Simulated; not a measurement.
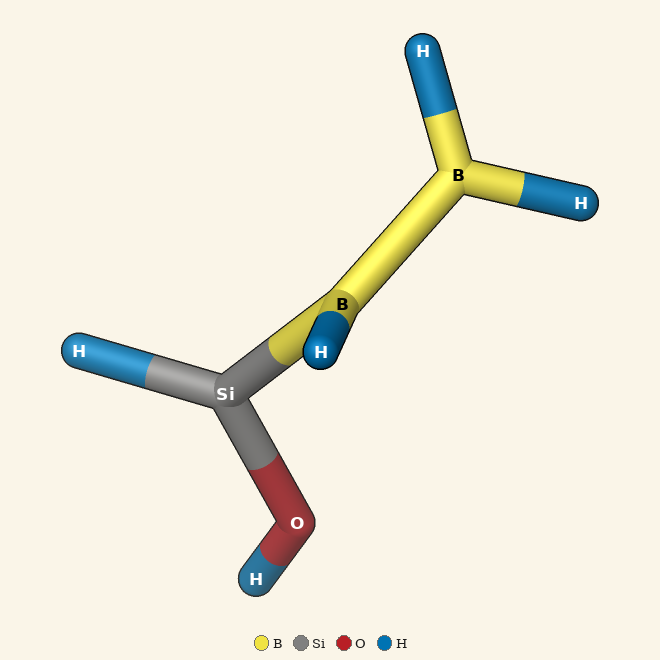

Charge +1, singlet. Computed geometry: PBE0-D4/def2-TZVP optimisation. No frequency run is at hand to confirm it as a minimum. Method: RKS PBE0-D4/def2-TZVPP.

Estimate the HOMO energy (Kohn–Sham orbital).

Answer. −13.83 eV.

What is the HOMO–LUMO gap?

Answer. 5.86 eV.

Estimate the dispersion correction.

Answer. −11.1 kJ/mol.

The PBE0-D4/def2-TZVPP run behind this (9 atoms in its input) took 3.1 s on 2 threads of Arm Neoverse V1. The host was shared, and the program was a development build.
